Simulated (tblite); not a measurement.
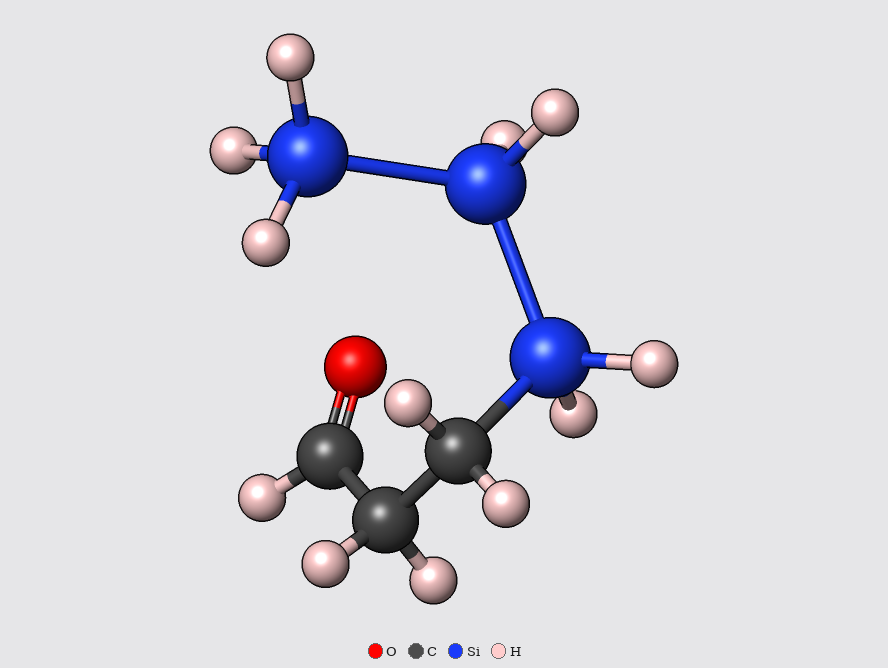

The picture comes from a calculation with tblite.

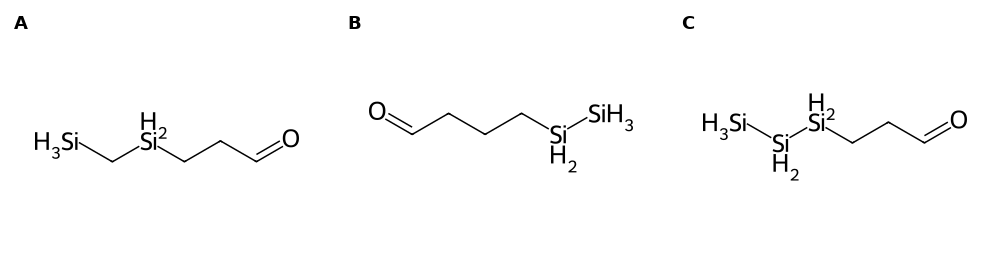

The first picture shows one of the molecules drawn in the second. Which?

Answer. C, `O=CCC[SiH2][SiH2][SiH3]`.

Cost: 3 timed runs behind this (inputs of 19 atoms) took 1.2 to 1.5 s of wall time each, on one thread of Arm Neoverse N1. The hosts were shared with other jobs.
